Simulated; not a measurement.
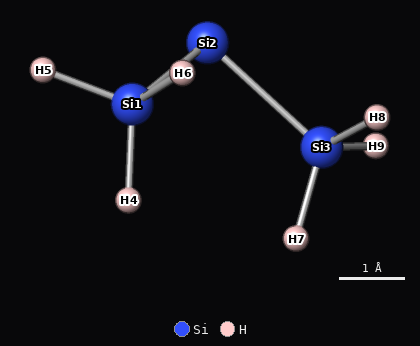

*The input geometry (ball-and-stick view, seen at a tilt; atoms are numbered from 1 in the order of the input).*

## Run report: Si₃H₆, single-point calculation

The run: single-point calculation of Si₃H₆. Method and program: CCSD(T)/def2-SVP, RHF.

The geometry was optimised with B3LYP/def2-SVP.

### The program's output
```
Functional definition: HF
  name "HF"
  exchange = exact_x
  correlation = 0
these checks for a lower state are left out or cut short: cluster_reference, increment
811 factors; integrals over basis functions are off by at most 1.3e-3 eV
mean field evaluation 1: about -23670.7877 eV, gradient 1.4e1 eV
mean field evaluation 2: about -23670.7885 eV, gradient 1.4e1 eV
mean field evaluation 4: about -23672.1967 eV, gradient 1.2e0 eV
mean field evaluation 8: about -23672.2096 eV, gradient 3.0e-5 eV
mean field -23672.20957658 eV, -869.9376563395 hartree, gradient 1.2e-6 eV, S^2 0.000000; 0 other end points of the search recorded, 0 dependent functions left out; unrestricted orbitals would lower it
15 core orbitals not correlated: weight in the atoms' cores, before any rotation towards them, 1.000 or more for the frozen orbitals, at most 0.000 for the correlated occupied ones
reference -23672.20957658 eV, -869.9376563395 hartree; 9, 9 occupied and 60, 60 virtual orbitals, 811 factors
second order -7.74195426 eV of doubles, -0.00000000 eV of singles
cycle   1  -9.02745894 eV  change    -1.3e0 eV  update   9.4e-2
cycle   2  -9.51967973 eV  change   -4.9e-1 eV  update   3.6e-2
cycle   3  -9.55360798 eV  change   -3.4e-2 eV  update   1.2e-2
cycle   4  -9.54919702 eV  change    4.4e-3 eV  update   5.2e-3
cycle   5  -9.54826201 eV  change    9.4e-4 eV  update   1.9e-3
cycle   6  -9.54849395 eV  change   -2.3e-4 eV  update   7.9e-4
cycle   7  -9.54862206 eV  change   -1.3e-4 eV  update   3.1e-4
cycle   8  -9.54871742 eV  change   -9.5e-5 eV  update   1.1e-4
cycle   9  -9.54870569 eV  change    1.2e-5 eV  update   4.7e-5
cycle  10  -9.54869531 eV  change    1.0e-5 eV  update   2.1e-5
perturbative correction -0.27865295 eV, -0.0102403072 hartree
Total energy: -23682.03692485 eV, -870.2988047271 hartree
Checks for a lower state left out: cluster_reference, increment
```

This output came from the following input.

### Input
```yaml
crystal:
  periodic: [false, false, false]
  atoms:
    - {symbol: Si, position_ang: [-1.200288, 0.699960, -1.084212]}
    - {symbol: Si, position_ang: [1.094633, -0.012697, -0.968169]}
    - {symbol: Si, position_ang: [0.858226, -0.943560, 1.237677]}
    - {symbol: H, position_ang: [-2.225629, -0.243680, -0.539041]}
    - {symbol: H, position_ang: [-1.603740, 1.078682, -2.472879]}
    - {symbol: H, position_ang: [-1.228737, 1.950329, -0.251305]}
    - {symbol: H, position_ang: [-0.402030, -1.700821, 1.515730]}
    - {symbol: H, position_ang: [0.887302, 0.258794, 2.138473]}
    - {symbol: H, position_ang: [2.017463, -1.810207, 1.611425]}
basis:
  gaussian:
    orbitals: def2-SVP
correlation:
  method: ccsd_t
  frozen_orbitals: {H: 0, Si: 5}
scf:
  omitted_lower_state_checks: [cluster_reference, increment]
```

Command:
```bash
dft run run.yaml --threads 1 --pin off --max-ram 3480MiB --events-out events.jsonl --progress --plain --runs-dir runs
```

### Key numbers

```csv
quantity,value
outcome,converged
total energy,−870.298805 hartree
SCF energy,−869.937656 hartree
MP2 energy,−870.222168 hartree
CCSD energy,−870.288564 hartree
correlation energy,−0.361148 hartree
(T) correction,−0.010240 hartree
basis functions,84
T1 diagnostic,0.015
SCF solution under orbital rotations,stable within restricted orbitals
hardware,"1 thread of Arm Neoverse V2, 24 GiB of memory available, shared host"
wall time,2.9 s
peak memory,0.21 GiB
```
